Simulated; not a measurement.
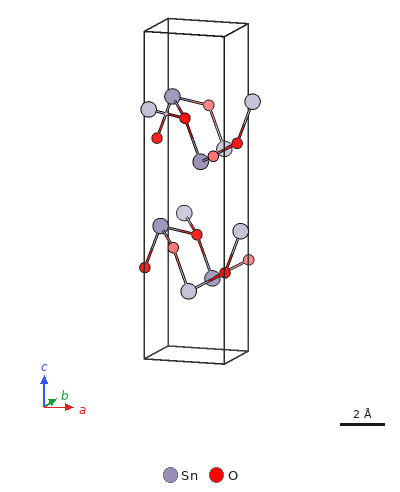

Fig. 1: The structure (ball-and-stick view of the cell of the calculation, with the vacuum cut short, seen slightly off an axis; neighbours outside the cell are drawn fainter). An atom can appear more than once, as a periodic image. Near neighbours in the periodic cell (some may lie outside the picture): Sn has 3 O at 2.15 to 2.17 Å; O has 3 Sn at 2.15 to 2.17 Å.

## SnO: single-point calculation

The run: single-point calculation of SnO (slab, 8 atoms in the cell). Method and program: DFT, PBE, dispersion d3bjatm, plane waves, PAW, no spin polarisation.

**The input**
```yaml
crystal:
  lattice:
    - [3.9330666562, 0.0, 0.0]
    - [0.0, 3.3775818249, 0.0]
    - [0.0, 0.0, 43.258429832]
  atoms:
    - { symbol: Sn, position: [0.12862994, 0.25, 0.4635220389] }
    - { symbol: Sn, position: [0.6281244917, 0.75, 0.402096797] }
    - { symbol: O, position: [0.4352523442, 0.75, 0.4486725793] }
    - { symbol: O, position: [0.9334999495, 0.25, 0.417022987] }
    - { symbol: Sn, position: [0.12862994, 0.75, 0.5979030822] }
    - { symbol: Sn, position: [0.6290566981, 0.25, 0.5364775547] }
    - { symbol: O, position: [0.4339826127, 0.25, 0.5829780721] }
    - { symbol: O, position: [0.9356873962, 0.75, 0.5513268889] }
  periodic: [true, true, false]
basis:
  ecutwfc: 420
  ecutrho_ratio: 4
kpoints:
  mp_grid: { grid: [6, 8, 1] }
hamiltonian:
  xc: pbe
  dispersion: d3bjatm
scf:
  occupations: { method: gaussian, width: 0.02 }
  n_extra_bands: 32
output:
  forces: true
  eigenvalues: true
  stress: true
```

Launched with:
```bash
dft run input.yaml --threads 2 --pin off --max-ram 5120MiB --backend cpu --events-out ev --progress --plain --runs-dir out
```

**Log**
```
scf.n_extra_bands = 32 over 40 filled bands (N_el = 80.0): the run solves 72 bands
Engine: dft, aarch64-unknown-linux-gnu
Pseudopotentials: kind: paw
Pseudopotential: Sn, paw, valence charge 14, recommended cutoff 420 eV (normal), Sn.paw
Pseudopotential: O, paw, valence charge 6, recommended cutoff 420 eV (normal), O.paw
Functional definition: PBE
  parameter kappa = 0.804
  parameter beta = 0.06672455060314922
  exchange = pbe_x(kappa = kappa, mu = beta*pi^2/3)
  correlation = pbe_c(beta = beta)
Crystal: 8 atoms, lattice volume = 574.656 Å³
Basis set: ecut = 420 eV, 11307 PW (Γ), exchange–correlation on 54×48×600 points (8 copies of the dense FFT grid, shifted against one another)
Bands: 72, of which v1, the nominal top of the filled ones, is band 40 counted from 1 (39 counted from 0)
Symmetry: 2 space group operations
Space group: Pm (ITA 6), of the structure as read, at distance tolerance 8.3e-5 Å
k-points: 20 of 48 (time reversal used)
Non-local potential: Sn, projectors of the file, l = 0: 2, l = 1: 2, l = 2: 2, l = 3: 2
Non-local potential: O, projectors of the file, l = 0: 2, l = 1: 2, l = 2: 1
PAW form: soft (Blöchl's): semilocal exchange-correlation on the pseudo side does not see the compensation charge
PAW one-centre angular grid: Sn, 590 points (default); XC on 64 Gauss nodes
PAW one-centre angular grid: O, 110 points (default); XC on 64 Gauss nodes
Initial density: superposition of atomic densities (neutral atoms: chi_scale 0, normalization atom), corrected by the library's trained network
Initial wavefunctions: pseudopotential atomic-orbital guess
Functional: x = pbe(κ = 0.804, μ = 0.2195149727645171), c = pbe(β = 0.06672455060314922)
SCF iter   1: F=—  HF=-26367.528742 eV  |F-HF|=—  |Δ(HF+E_count)|=         —  Δρ=1.64e-3  dr2=4.45e-2  ethr=1.77e-3  ⟨swp⟩=10.5  Hψ=9627  notcnv=0  defer=289
preconditioner: auto → Resta (q_TF=auto, 1.964 Å⁻¹)  ε∞=1.4  [insulator: Δε(μ)=1.067 eV  Ē_g=21.262 eV  σ=0.020 eV  W_gap=1.00  n_scr=74 (ndim 8)  ℏωp=13.9 eV  f_vac=0.715  D(μ)=0.00/eV (n_scr^D=0)  ε∞_Penn≈1.4  vacuum switching on, ρ_ref=3.3e-2 e/Å³]
SCF iter   2: F=—  HF=-26367.527932 eV  |F-HF|=—  |Δ(HF+E_count)|=   8.10e-4  Δρ=1.98e-3  dr2=3.81e-2  ethr=5.57e-5  ⟨swp⟩=3.8  Hψ=2991  notcnv=0  defer=528
SCF iter   3: F=—  HF=-26367.520772 eV  |F-HF|=—  |Δ(HF+E_count)|=   7.16e-3  Δρ=5.34e-4  dr2=1.22e-3  ethr=4.76e-5  ⟨swp⟩=2.4  Hψ=1275  notcnv=0  defer=528
SCF iter   4: F=—  HF=-26367.521706 eV  |F-HF|=—  |Δ(HF+E_count)|=   9.34e-4  Δρ=4.16e-4  dr2=1.01e-3  ethr=1.53e-6  ⟨swp⟩=3.0  Hψ=2121  notcnv=0  defer=528
SCF iter   5: F=—  HF=-26367.521561 eV  |F-HF|=—  |Δ(HF+E_count)|=   1.45e-4  Δρ=1.55e-4  dr2=1.56e-4  ethr=1.27e-6  ⟨swp⟩=2.9  Hψ=1460  notcnv=0  defer=528
SCF iter   6: F=—  HF=-26367.521562 eV  |F-HF|=—  |Δ(HF+E_count)|=   6.03e-7  Δρ=5.20e-5  dr2=1.57e-5  ethr=1.95e-7  ⟨swp⟩=3.2  Hψ=1990  notcnv=0  defer=528
SCF iter   7: F=—  HF=-26367.521504 eV  |F-HF|=—  |Δ(HF+E_count)|=   5.82e-5  Δρ=1.47e-5  dr2=2.11e-6  ethr=1.97e-8  ⟨swp⟩=2.5  Hψ=1847  notcnv=0  defer=528
SCF iter   8: F=—  HF=-26367.521504 eV  |F-HF|=—  |Δ(HF+E_count)|=   6.38e-7  Δρ=9.59e-6  dr2=2.65e-6  ethr=2.64e-9  ⟨swp⟩=3.2  Hψ=2024  notcnv=0  defer=528
SCF iter   9: F=-26367.521504 eV  HF=-26367.521504 eV  |F-HF|=5.18e-8  |Δ(HF+E_count)|=   3.80e-7  Δρ=2.87e-6  dr2=3.81e-8  ethr=1.25e-10  ⟨swp⟩=27.8  Hψ=14294  notcnv=0
SCF 1 converged in 9 iterations: F = -26367.521504 eV  dr2 = 3.81e-8
  greatest PAW one-centre occupation: 0.993 electrons in one spin orbital (limit 2), on the Sn atom at site 5 (counted from 0), in its partial waves of l = 2
SCF converged after 9 iterations
Free energy (F): -26367.521504 eV
Harris-Foulkes:  -26367.521504 eV  (|F-HF|=5.18e-8)
Internal energy: -26367.521504 eV  (E = F + TS)
E sigma→0 (E₀):  -26367.521504 eV
Fermi energy:    -3.987755 eV
--- Per-component energies (eV) ---
  E_band       = -1474.223074
  E_kinetic    = 1442.396880
  E_local      = -318187.049778  (includes V_loc(G=0)·N_el)
  E_nonlocal   = 63.248613
  E_hartree    = 158762.070354
  E_xc         = -1824.937143
  E_vxc        = -759.277787  (∫ρ·V_xc dr)
  E_paw        = -17173.896155  (= ΣΔE_a)
  E_vpaw       = -1557.722603  (= ΣTr[D̂ρ^β])
  E_aug_tail   = 0.009627  (compensation charges beyond the density's cutoff)
  E_ewald      = 150552.030124
  E_disp       = -1.394025  (pairwise vdW)
  E_smearing   = -0.000000  (= −TS)
  E_closure    = -0.000000  (closes the sum)
  Σ components = -26367.521504   (vs F -26367.521504, Δ=0.00e0)
--- Forces (eV/Å), atoms counted from 1 ---
  atom   1  Sn     0.00099974    -0.00000000    -0.00425206
  atom   2  Sn    -0.00008728    -0.00000000    -0.00107174
  atom   3  O      0.00015456     0.00000000    -0.00198798
  atom   4  O     -0.00007374     0.00000000    -0.00132273
  atom   5  Sn    -0.00114189    -0.00000000     0.00111747
  atom   6  Sn     0.00008326    -0.00000000     0.00422139
  atom   7  O     -0.00007707     0.00000000     0.00130660
  atom   8  O      0.00017790     0.00000000     0.00200553
  max |Σ_I F_I| component: 3.55e-5 eV/Å
--- 2D stress c σ (N/m, compression-positive) ---
        0.259024      -0.000000       0.000000
       -0.000000      -0.482980       0.000000
        0.000000       0.000000       0.000000
  P = ½ c Tr σ = -0.1120 N/m
--- Band table (eV; the first three rows and the last of 20) ---
  k-point 0: bands = ["-25.9409", "-25.9401", "-25.6382", "-25.6348", "-25.5688", "-25.5638", "-25.5332", "-25.5311", "-25.5052", "-25.5041", "-25.4827", "-25.4803", "-25.4550", "-25.4458", "-25.4420", "-25.4395", "-25.4063", "-25.3997", "-25.3924", "-25.3897", "-23.5754", "-23.5685", "-21.8046", "-21.7940", "-12.5044", "-12.1478", "-10.1594", "-9.2519", "-9.1221", "-9.0987", "-8.6791", "-8.6631", "-8.5768", "-8.3521", "-7.4186", "-7.4064", "-6.8639", "-6.7176", "-5.9106", "-5.0952", "-1.9130 (-1.9130°)", "-1.7259 (-1.7259°)", "-1.6244 (-1.6244°)", "-0.8127 (-0.8128°)", "-0.1845 (-0.1908°)", "0.0701", "0.2476", "0.2628", "0.8888", "0.8927", "1.0508", "1.2507", "2.2120", "2.2341", "2.3547", "3.0000", "3.6553", "3.7278", "3.7560", "4.0897", "4.3257", "4.5627", "4.5974", "5.3031", "5.4652", "5.9760", "6.2319", "6.4213", "6.4733", "6.9845", "7.3179", "7.8210"]
  k-point 1: bands = ["-25.9345", "-25.9338", "-25.6262", "-25.6247", "-25.5667", "-25.5659", "-25.5601", "-25.5557", "-25.5116", "-25.5098", "-25.4832", "-25.4811", "-25.4539", "-25.4533", "-25.4421", "-25.4360", "-25.4138", "-25.4120", "-25.4035", "-25.3978", "-23.4337", "-23.4270", "-21.7933", "-21.7834", "-12.4949", "-12.1617", "-10.2102", "-9.5957", "-9.2906", "-9.0965", "-8.8524", "-8.8357", "-8.4555", "-8.2462", "-7.2804", "-7.2373", "-6.8894", "-6.6687", "-5.9130", "-5.0706", "-1.6685 (-1.6685°)", "-1.5813 (-1.5813°)", "-1.4051 (-1.4051°)", "-0.5634 (-0.5635°)", "0.0074 (0.0013°)", "0.2916 (0.2035°?)", "0.3788", "0.3870", "0.5937", "0.8526", "1.1218", "1.3117", "1.7629", "2.0625", "2.4406", "2.4499", "2.5767", "3.1499", "3.9553", "4.0186", "4.3876", "4.7370", "4.7703", "5.4825", "5.7372", "6.3487", "6.4375", "6.5183", "6.6284", "7.5296", "7.6406", "7.7639"]
  k-point 2: bands = ["-25.9270", "-25.9259", "-25.7079", "-25.7059", "-25.5490", "-25.5473", "-25.5372", "-25.5353", "-25.5193", "-25.5156", "-25.4899", "-25.4890", "-25.4671", "-25.4627", "-25.4444", "-25.4417", "-25.4267", "-25.4204", "-25.3953", "-25.3923", "-23.0725", "-23.0663", "-21.7984", "-21.7904", "-12.4846", "-12.2104", "-10.7152", "-10.4520", "-9.3011", "-9.0724", "-9.0519", "-8.9036", "-8.1460", "-7.9750", "-7.1241", "-7.1018", "-6.8426", "-6.3382", "-5.9142", "-4.9908", "-1.9828", "-1.2743", "-0.8759 (-0.8759°)", "-0.6708 (-0.6708°)", "-0.5196 (-0.5196°)", "-0.1319 (-0.1319°)", "-0.1094 (-0.1094°)", "0.7317 (0.7149°)", "0.9676", "1.1934", "1.2878", "1.6373", "1.8740", "1.9056", "2.2134", "2.5451", "3.0630", "3.1743", "4.3242", "4.3431", "4.5405", "4.8616", "5.0971", "5.1838", "5.3606", "5.6186", "6.2192", "6.6771", "6.9132", "7.0011", "7.2462", "7.5524"]
  k-point 19: bands = ["-25.9456", "-25.9447", "-25.9329", "-25.9323", "-25.5426", "-25.5419", "-25.5410", "-25.5403", "-25.4702", "-25.4694", "-25.4611", "-25.4603", "-25.4481", "-25.4473", "-25.4433", "-25.4427", "-25.3911", "-25.3903", "-25.3708", "-25.3701", "-22.0741", "-22.0732", "-22.0392", "-22.0386", "-11.8714", "-11.8705", "-11.8572", "-11.8567", "-8.8984", "-8.8978", "-8.8709", "-8.8702", "-8.3355", "-8.3345", "-8.3128", "-8.3120", "-5.7442", "-5.7415", "-5.5447", "-5.5438", "-1.6362", "-1.6353", "-1.6348", "-1.6328", "-1.0417", "-1.0411", "-0.8756", "-0.8736", "1.7671", "1.7673", "2.4007", "2.4026", "3.6453", "3.6462", "3.6779", "3.6802", "4.3143 (4.3142°)", "4.3148 (4.3148°)", "4.7801 (4.7799°)", "4.7808 (4.7807°)", "5.3629 (5.3587°)", "5.3636 (5.3595°)", "5.8048 (5.7164°?)", "5.8050 (5.7168°?)", "5.8783", "5.8785", "6.0042", "6.0048", "6.2557", "6.2564", "6.4726", "6.4727"]
  ° read free of the cell's end (the report's vacuum.weakly_bound_levels)
  °? not known for the slab's own: over its row's bound_up_to_ev there, or no deeper under its free states than its continued_xc_part_ev in size
```

**Results in brief**

```csv
quantity,value
outcome,converged
electrons treated,80
free energy,−26367.5215 eV
Fermi energy,−3.988 eV
gap on the k-point mesh,1.07 eV
largest force (length of the vector),0.004 eV/Å
hardware,"2 threads of Arm Neoverse V1, 24 GiB of memory available, shared host"
wall time,49 s (CPU time 96 s)
peak memory,1.2 GiB
```

Settings chosen away from the usual ones: scf.n_extra_bands set to 32; hamiltonian.dispersion set to d3bjatm (from d3bj); basis.ecutrho_ratio set to 4.
